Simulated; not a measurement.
# Run report: BeSnSb₂, Wannier-function calculation

- system: BeSnSb₂ (P3m1, 4 atoms in the cell)
- method: maximally localised Wannier functions of PBE bands, plane waves, PAW, no spin polarisation

The structure was built on a prototype by a generator; it need not be a known phase. The geometry comes from this level: r2SCAN. It belongs to a series of runs on one base structure; here: anion s p. Figures and captions count atoms from 1; the log counts them from 0 in places.

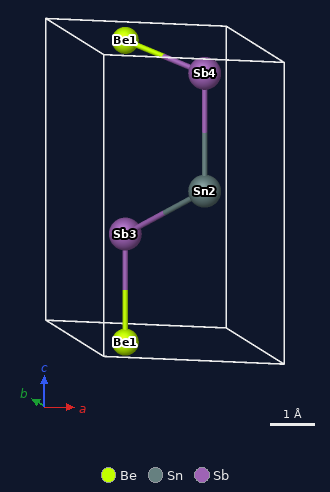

Figure 1. The input geometry (ball-and-stick view of the cell of the calculation, seen slightly off an axis; atoms are numbered from 1 in the order of the input). Near neighbours in the crystal (not all of them lie inside the picture): Be has 4 Sb at 2.51 to 2.57 Å; Sn has 4 Sb at 2.80 to 2.82 Å; Sb has 1 Be at 2.57 Å and 3 Sn at 2.82 Å; Sb has 3 Be at 2.51 Å and 1 Sn at 2.80 Å.

### Key numbers

```json
{"quantity": "outcome", "value": "converged"}
{"quantity": "space group (tolerance 0.01 Å)", "value": "P3m1 (156)"}
{"quantity": "electrons treated", "value": "46"}
{"quantity": "free energy", "value": "−19085.5818 eV"}
{"quantity": "total spread of the Wannier functions", "value": "21.851 Å²"}
{"quantity": "Fermi energy", "value": "7.867 eV"}
{"quantity": "band gap", "value": "none (metallic)"}
{"quantity": "hardware", "value": "4 threads of Arm Neoverse V1, 24 GiB of memory available, shared host"}
{"quantity": "wall time", "value": "11 s (CPU time 42 s)"}
{"quantity": "peak memory", "value": "0.51 GiB"}
```

### Remarks

Warnings of the run: the eigensolver left some states unconverged.

### Input
```yaml
crystal:
  lattice:
    - [4.2762319245, 0.0, 0.0]
    - [-2.1381159622, 3.7033254791, 0.0]
    - [0.0, 0.0, 7.1630085517]
  atoms:
    - { symbol: Be, position: [0.3333333333, 0.6666666667, -0.0240960662] }
    - { symbol: Sn, position: [0.6666666667, 0.3333333333, 0.5247372247] }
    - { symbol: Sb, position: [0.3333333333, 0.6666666667, 0.3341820262] }
    - { symbol: Sb, position: [0.6666666667, 0.3333333333, 0.9151768154] }
kpoints:
  mp_grid: { grid: [6, 6, 4] }
  band_path:
    path:
      - [[0.0, 0.0, 0.0], [0.5, 1.446530501248e-17, -2.033895540469e-18], [0.3333333333333, 0.3333333333333, -1.355930360313e-18], [0.0, 0.0, 0.0], [2.128945932608e-35, 3.882685402155e-36, 0.5], [0.5, 1.464659913029e-17, 0.5], [0.3333333333333, 0.3333333333333, 0.5], [2.128945932608e-35, 3.882685402155e-36, 0.5]]
      - [[0.5, 1.464659913029e-17, 0.5], [0.5, 1.446530501248e-17, -2.033895540469e-18]]
      - [[0.3333333333333, 0.3333333333333, 0.5], [0.3333333333333, 0.3333333333333, -1.355930360313e-18]]
    npoints: 10
hamiltonian:
  xc: pbe
scf:
  occupations: { method: fermi_dirac, width: 0.02 }
  n_extra_bands: 6
output:
  forces: false
  stress: false
  eigenvalues: true
  wannier:
    kmesh: [6, 6, 4]
    projections: [{ species: Sb, l: s, shell: 5 }, { species: Sb, l: p, shell: 5 }]
    minimise: true
    write_hr: true
    conv_tol: 1.0e-08
    max_iter: 3000
```

### File wannier.win
```
! dft wannier90 interface
! projections by site (counted from 0) and shell: 2 5S, 3 5S, 2 5P, 3 5P
! states of the run's bands (counted from 1): 16-18, combinations of 19-24
! their least projectability: 0.5242
num_bands = 8
num_wann  = 8
num_iter  = 2000
conv_tol = 1e-8
conv_window = 5
guiding_centres = true
write_hr = true

begin unit_cell_cart
Ang
        4.276231924505185  -2.8867458745064328e-11                      0.0
      -2.1381159622275927       3.7033254791099437                      0.0
                      0.0                      0.0             7.1630085517
end unit_cell_cart

begin atoms_frac
Be       0.33333333333333326       0.6666666666666666            -0.0240960662
Sn        0.6666666666666666       0.3333333333333333             0.5247372247
Sb       0.33333333333333326       0.6666666666666666             0.3341820262
Sb        0.6666666666666666       0.3333333333333333             0.9151768154
end atoms_frac

mp_grid = 6 6 4
```

Run as:
```bash
dft run input.yaml --threads 4 --pin off --max-ram 3686MiB --backend cpu --events-out ev --progress --plain --runs-dir out
```

### What the program printed
```
scf.n_extra_bands = 6 over 23 filled bands (N_el = 46.0): the run solves 29 bands
Engine: dft, aarch64-unknown-linux-gnu
Pseudopotentials: kind: paw
Pseudopotential: Be, paw, valence charge 2, recommended cutoff 420 eV (normal), Be.paw
Pseudopotential: Sn, paw, valence charge 14, recommended cutoff 420 eV (normal), Sn.paw
Pseudopotential: Sb, paw, valence charge 15, recommended cutoff 420 eV (normal), Sb.paw
Functional definition: PBE
  parameter kappa = 0.804
  parameter beta = 0.06672455060314922
  exchange = pbe_x(kappa = kappa, mu = beta*pi^2/3)
  correlation = pbe_c(beta = beta)
Crystal: 4 atoms, lattice volume = 113.435 Å³
Basis set: ecut = 420 eV, 2225 PW (Γ)
Bands: 29, of which v1, the nominal top of the filled ones, is band 23 counted from 1 (22 counted from 0)
Symmetry: 6 space group operations
Space group: P3m1 (ITA 156), of the structure as read, at distance tolerance 4.8e-5 Å
k-points: 24 of 144 (time reversal used)
Non-local potential: Be, projectors of the file, l = 0: 2, l = 1: 2, l = 2: 1
Non-local potential: Sn, projectors of the file, l = 0: 2, l = 1: 2, l = 2: 2, l = 3: 2
Non-local potential: Sb, projectors of the file, l = 0: 2, l = 1: 2, l = 2: 2, l = 3: 2
PAW form: soft (Blöchl's): semilocal exchange-correlation on the pseudo side does not see the compensation charge
PAW one-centre angular grid: Be, 110 points (default); XC on 64 Gauss nodes
PAW one-centre angular grid: Sn, 590 points (default); XC on 64 Gauss nodes
PAW one-centre angular grid: Sb, 590 points (default); XC on 64 Gauss nodes
Initial density: superposition of atomic densities (neutral atoms: chi_scale 0, normalization atom), corrected by the library's trained network
Initial wavefunctions: pseudopotential atomic-orbital guess
Functional: x = pbe(κ = 0.804, μ = 0.2195149727645171), c = pbe(β = 0.06672455060314922)
SCF iter   1: F=—  HF=-19085.599823 eV  |F-HF|=—  |Δ(HF+E_count)|=         —  Δρ=2.57e-3  dr2=5.83e-2  ethr=1.77e-3  ⟨swp⟩=7.8  Hψ=3485  notcnv=0
preconditioner: auto → LDOS  [insulator: Δε(μ)=0.191 eV  Ē_g=8.023 eV  σ=0.020 eV  W_gap=0.86  n_scr=22 (ndim 8)  ℏωp=13.9 eV  f_vac=0.032  D(μ)=0.61/eV (n_scr^D=2)  ε∞_Penn≈4.0  β→1.0]
SCF iter   2: F=—  HF=-19085.593436 eV  |F-HF|=—  |Δ(HF+E_count)|=   6.39e-3  Δρ=3.12e-3  dr2=5.10e-2  ethr=1.27e-4  ⟨swp⟩=3.2  Hψ=1550  notcnv=0  defer=29
SCF iter   3: F=—  HF=-19085.582312 eV  |F-HF|=—  |Δ(HF+E_count)|=   1.11e-2  Δρ=8.19e-4  dr2=2.60e-3  ethr=1.11e-4  ⟨swp⟩=3.0  Hψ=1317  notcnv=0  defer=29
SCF iter   4: F=—  HF=-19085.581782 eV  |F-HF|=—  |Δ(HF+E_count)|=   5.30e-4  Δρ=1.51e-4  dr2=4.19e-5  ethr=5.66e-6  ⟨swp⟩=2.0  Hψ=1213  notcnv=0  defer=29
SCF iter   5: F=—  HF=-19085.581798 eV  |F-HF|=—  |Δ(HF+E_count)|=   1.62e-5  Δρ=5.25e-5  dr2=4.80e-6  ethr=9.12e-8  ⟨swp⟩=2.3  Hψ=1113  notcnv=0  defer=29
SCF iter   6: F=—  HF=-19085.581802 eV  |F-HF|=—  |Δ(HF+E_count)|=   3.49e-6  Δρ=1.32e-5  dr2=2.45e-7  ethr=1.04e-8  ⟨swp⟩=2.8  Hψ=1189  notcnv=0  defer=29
SCF iter   7: F=-19085.581802 eV  HF=-19085.581802 eV  |F-HF|=1.24e-8  |Δ(HF+E_count)|=   3.19e-7  Δρ=3.06e-6  dr2=1.58e-8  ethr=2.17e-10  ⟨swp⟩=8.6  Hψ=2414  notcnv=0
SCF 1 converged in 7 iterations: F = -19085.581802 eV  dr2 = 1.58e-8
  greatest PAW one-centre occupation: 0.996 electrons in one spin orbital (limit 2), on the Sb atom at site 2 (counted from 0), in its partial waves of l = 2
```

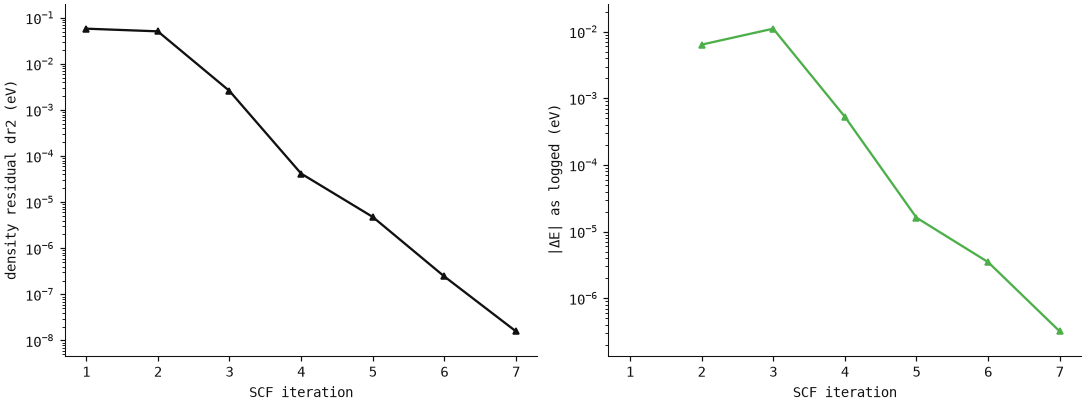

Figure 2. Convergence of the self-consistent field: density residual dr2 and size of the energy change against the SCF iteration. The residual falls at every step.

```
NSCF: frozen V_eff on 93 k-points
NSCF: frozen V_eff on 26 k-points
the Wannier pass solved 26 of the 144 points of its mesh, and has the states at the others by symmetry: states obtained by the crystal's operations at points that were solved too leave a residual of 2.87e-13 eV (read by the count's bands and the next), within 5.56e-6 eV
NSCF: frozen V_eff on 26 k-points
the Wannier pass solved 26 of the 144 points of its mesh, and has the states at the others by symmetry: states obtained by the crystal's operations at points that were solved too leave a residual of 2.35e-13 eV (read by the count's bands and the next), within 5.56e-6 eV
SCF converged after 7 iterations
Free energy (F): -19085.581802 eV
Harris-Foulkes:  -19085.581802 eV  (|F-HF|=1.24e-8)
Internal energy: -19085.581031 eV  (E = F + TS)
E sigma→0 (E₀):  -19085.581416 eV
Entropy (-TS):   -0.000771 eV (-0.193 meV/atom)
Fermi energy:    7.866825 eV
--- Per-component energies (eV) ---
  E_band       = -514.196831
  E_kinetic    = 619.612921
  E_local      = -4814.593193  (includes V_loc(G=0)·N_el)
  E_nonlocal   = 698.909314
  E_hartree    = 2320.718604
  E_xc         = -677.037789
  E_vxc        = -306.752270  (∫ρ·V_xc dr)
  E_paw        = -13350.702780  (= ΣΔE_a)
  E_vpaw       = -1352.808017  (= ΣTr[D̂ρ^β])
  E_aug_tail   = -0.000004  (compensation charges beyond the density's cutoff)
  E_ewald      = -3882.488103
  E_smearing   = -0.000771  (= −TS)
  E_closure    = -0.000000  (closes the sum)
  Σ components = -19085.581802   (vs F -19085.581802, Δ=0.00e0)
--- Band table (eV; the first three rows and the last of 24) ---
  k-point 0: bands = ["-21.3826", "-21.3826", "-21.3333", "-21.3333", "-21.3264", "-20.7545", "-20.6791", "-20.6791", "-20.5329", "-20.5329", "-14.0812", "-14.0812", "-14.0605", "-14.0379", "-14.0379", "-3.8940", "-1.6873", "1.0224", "6.5258", "6.5258", "7.1772", "7.7179", "8.0127", "8.0127", "9.9482", "9.9482", "9.9585", "10.7662", "12.3050"]
  k-point 1: bands = ["-21.3825", "-21.3825", "-21.3333", "-21.3333", "-21.3264", "-20.7544", "-20.6791", "-20.6791", "-20.5329", "-20.5329", "-14.0812", "-14.0812", "-14.0606", "-14.0379", "-14.0379", "-3.8061", "-2.0331", "1.7198", "5.5891", "6.6495", "6.6495", "7.7364", "7.7364", "8.5451", "10.1821", "10.1821", "10.3044", "10.8715", "12.0420"]
  k-point 2: bands = ["-21.3825", "-21.3825", "-21.3333", "-21.3333", "-21.3264", "-20.7544", "-20.6791", "-20.6791", "-20.5329", "-20.5329", "-14.0812", "-14.0812", "-14.0607", "-14.0379", "-14.0379", "-3.6947", "-2.3422", "2.7380", "4.2449", "6.8521", "6.8521", "7.4074", "7.4074", "8.8568", "9.9333", "10.4283", "10.4283", "11.7608", "11.7608"]
  k-point 23: bands = ["-21.3793", "-21.3790", "-21.3338", "-21.3337", "-21.3233", "-20.7515", "-20.6804", "-20.6803", "-20.5294", "-20.5286", "-14.0925", "-14.0715", "-14.0501", "-14.0439", "-14.0425", "-1.6869", "-1.3345", "0.1943", "3.1637", "3.7381", "4.6283", "5.8175", "6.3272", "8.1307", "9.5517", "10.3702", "12.5629", "12.7753", "13.5361"]
Wannier search: line search 1 of at most 3000: gauge-dependent spread (as the search counts it) 7.4680752 Å², largest recent change 3.2e0 Å² and fall left 5.6e-2 Å² against conv_tol 1.0e-8 Å², 0 stops escaped
```

### File wannier.spreads.toml
```
omega_i_ang2 = 20.100896276141384
omega_d_ang2 = 0.031095796344771873
omega_od_ang2 = 1.7189513019935827
omega_total_ang2 = 21.850943374479737
least_projectability = 0.5241615307187001
b_vectors_match_mmn = true
n_iter = 26
converged = true
rejected_fitted_steps = 0

[[wannier]]
r = [2.1381159622430244, 0.30632059778862714, 6.701418470593625]
spread = 2.4546008142260973

[[wannier]]
r = [2.9418925239915024, 1.6985024406182618, 6.701418470592019]
spread = 2.4546008142333235

[[wannier]]
r = [1.334339400545339, 1.6985024406401177, 6.701418470572852]
spread = 2.4546008142705062

[[wannier]]
r = [-0.9523991337611701, 1.9190157564955097, 3.014530928069711]
spread = 2.7986168791778194

[[wannier]]
r = [0.00000000004844894768253296, 3.568619445237502, 3.0145309280622183]
spread = 2.7986168791796793

[[wannier]]
r = [0.9523991337662117, 1.9190157564544637, 3.014530928043523]
spread = 2.798616879194187

[[wannier]]
r = [0.000000000008657983175849803, 2.468883652730101, 1.6518516419766323]
spread = 2.9321124487816004

[[wannier]]
r = [2.1381159622668435, 1.234441826353432, 5.052501912253805]
spread = 3.1591778454160497

[[curvature_check]]
after_line_search = 15
omega_tilde_before_ang2 = 4.347687520412256
krylov_steps = 25
lowest_ritz_value_ang2 = -6.029737863532408
residual_ang2 = 1.8028429626138325e-16
settled = true
first_negative_step = 3
curvature_along_ang2 = -4.517522246722127
angle_rad = 1.013785500303723
omega_tilde_after_ang2 = 2.7482548823624353
outcome = "escaped"

[[curvature_check]]
after_line_search = 26
omega_tilde_before_ang2 = 1.7500470983383545
krylov_steps = 32
lowest_ritz_value_ang2 = 3.877558584034571
residual_ang2 = 2.9022800516081392e-8
settled = true
outcome = "no-negative-curvature"
```

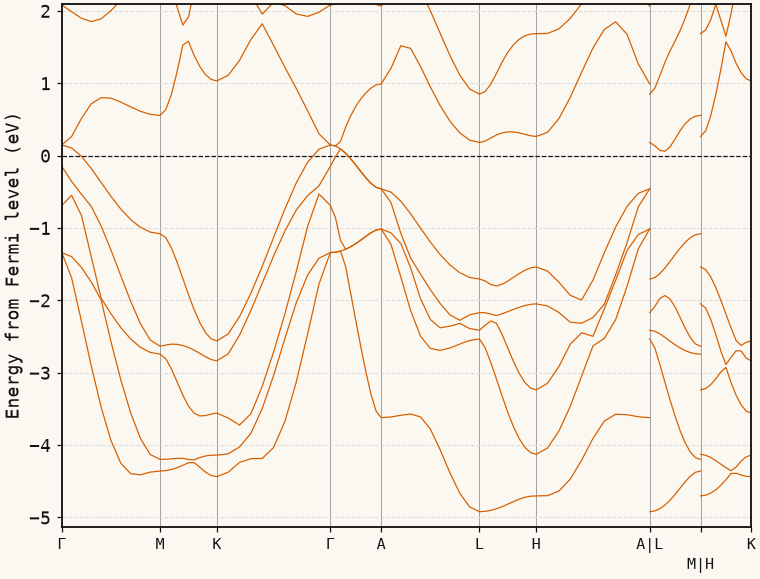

Figure 3. Band structure along Γ–M–K–Γ–A–L–H–A|L–M|H–K, with energies from the Fermi level. Bands cross the Fermi level: a metal at this level of theory.
